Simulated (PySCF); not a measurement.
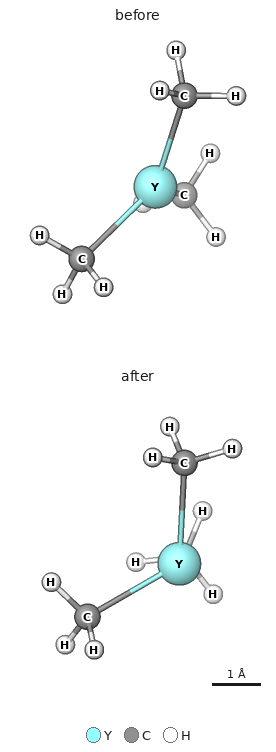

The structure of C3H9Y before (top) and after (bottom) a relaxation, at one scale.

The picture is a ball-and-stick view, seen from a free direction.

The start is a saddle point found before, displaced along its imaginary mode.

Computed with RKS PBE0, Y def2-SVP with ECP28, C def2-SVP, H def2-SVP; non-relativistic Hamiltonian with scalar-relativistic core potentials; density fitting (PySCF 2.14.0). Set-up: symmetry kept (C3).

### Describe what moved and what it gained.

The energy falls by 0.080 eV in 20 geometry steps. Largest force component: 0.35 eV/Å at the start, 0.0089 eV/Å at the end. The atom that moves furthest after the best rigid fit is the Y atom (0.64 Å). Largest moves by element: Y 0.64 Å, H 0.42 Å, C 0.15 Å. Near-neighbour distances that change, for instance: C–Y 2.363 → 2.340 Å, C–H 1.118 → 1.108 Å. Among the angles between lasting bonds that change: C–Y–C 119.6° → 110.7°, Y–C–H 110.9° → 114.5°, Y–C–H 113.5° → 110.1°.

The PySCF run behind this (13 atoms in its input) took 2.3 min (wall time) on 2 threads of AMD EPYC 7R43 (Zen 3). The host was shared, so the time is rough.
